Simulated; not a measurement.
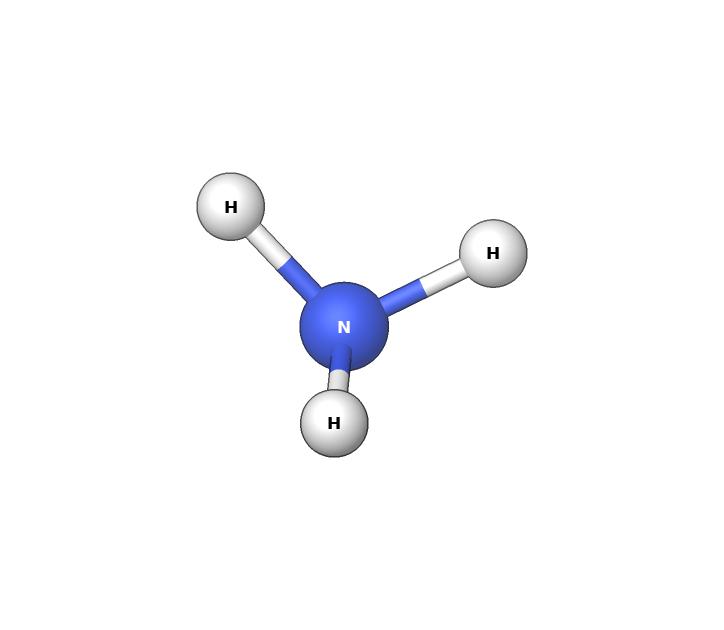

Ball-and-stick drawing of a structure. Every bond is drawn as one stick, whatever its order.

The computed structure is the end point of a PBE0-D4/def2-TZVP optimisation.

What does the picture show?

It has 4 atoms: 1 nitrogen and 3 hydrogen (NH₃). The point group is C3v. Coordination: 1 N trigonal pyramidal.

Cost: the PBE0-D4/def2-TZVP relaxation behind this (4 atoms in its input) needed 0.85 s of wall time on 4 threads of Arm Neoverse V2. The host was shared, and the program was a development build.
